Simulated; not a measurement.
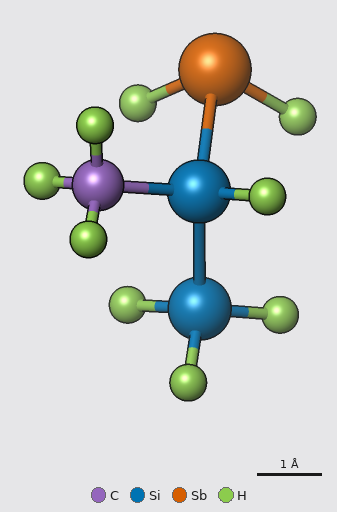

CH$_{9}$SbSi$_{2}$ (coarse preliminary run), before the relaxation. A ball-and-stick model, seen from a free direction.

The start comes from a force field.

All numbers below come from RKS PBE-D4/def2-SVP.

Input
```yaml
crystal:
  periodic: [false, false, false]
  atoms:
    - {symbol: C, position_ang: [-0.958500, 1.467100, -0.654200]}
    - {symbol: Si, position_ang: [-0.617900, -0.283300, -0.328900]}
    - {symbol: Si, position_ang: [1.551400, -0.606000, -0.546200]}
    - {symbol: Sb, position_ang: [-1.244000, -0.849600, 2.014800]}
    - {symbol: H, position_ang: [-0.688900, 1.764400, -1.714800]}
    - {symbol: H, position_ang: [-0.464600, 2.167400, 0.058800]}
    - {symbol: H, position_ang: [-2.072100, 1.678600, -0.556500]}
    - {symbol: H, position_ang: [-1.293000, -1.116100, -1.293600]}
    - {symbol: H, position_ang: [2.295300, 0.265200, 0.473900]}
    - {symbol: H, position_ang: [2.006200, -0.262700, -1.875400]}
    - {symbol: H, position_ang: [1.883400, -2.018000, -0.236100]}
    - {symbol: H, position_ang: [-0.348300, -2.333600, 1.999000]}
    - {symbol: H, position_ang: [-0.028400, 0.091900, 2.674100]}
basis:
  gaussian: {orbitals: def2-SVP}
hamiltonian: {xc: pbe, dispersion: d4}
relax: {f_tol: 0.03, max_steps: 200}
```

Launched with:
```bash
dft run in.yaml --threads 4 --pin off --events-out ev --progress --plain --max-ram 10444MiB
```

### Where does the relaxation end?

H10 moves most after the best rigid fit: 0.21 Å. By element the largest moves are H 0.21 Å, Sb 0.16 Å, Si 0.14 Å, C 0.14 Å. Some distances before and after: Si2–Si3 2.204 → 2.349 Å, Si2–Sb4 2.491 → 2.615 Å, C1–Si2 1.813 → 1.902 Å, Si2–H8 1.442 → 1.511 Å. Among the angles between lasting bonds that change: H12–Sb4–H13 96.3° → 90.5°, Sb4–Si2–H8 112.4° → 106.9°, Si2–Sb4–H13 93.5° → 89.6°. After 4 geometry steps the energy has fallen by 0.483 eV. The largest force component goes from 2.2 to 0.011 eV/Å.

The structure at the end:

```xyz
13

C    -1.0590    1.5601   -0.6780
Si   -0.6164   -0.2562   -0.3295
Si    1.6889   -0.6431   -0.5586
Sb   -1.3729   -0.8877    2.0930
H    -0.7803    1.8357   -1.7154
H    -0.5159    2.2328    0.0157
H    -2.1467    1.7337   -0.5522
H    -1.3780   -1.1542   -1.2760
H     2.4305    0.2138    0.4355
H     2.1978   -0.3076   -1.9395
H     2.0032   -2.0877   -0.2713
H    -0.3809   -2.3101    2.0571
H    -0.0495    0.0358    2.7339
```

After the run, drawn alike:

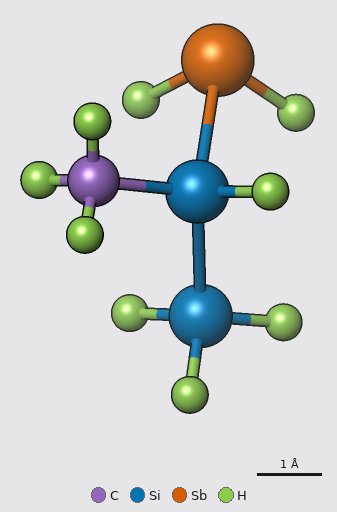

Run time: a run of the calculation behind this (13 atoms in its input) needed 14 s of wall time on 4 threads of Arm Neoverse N1. The host was shared, and the program was a development build.
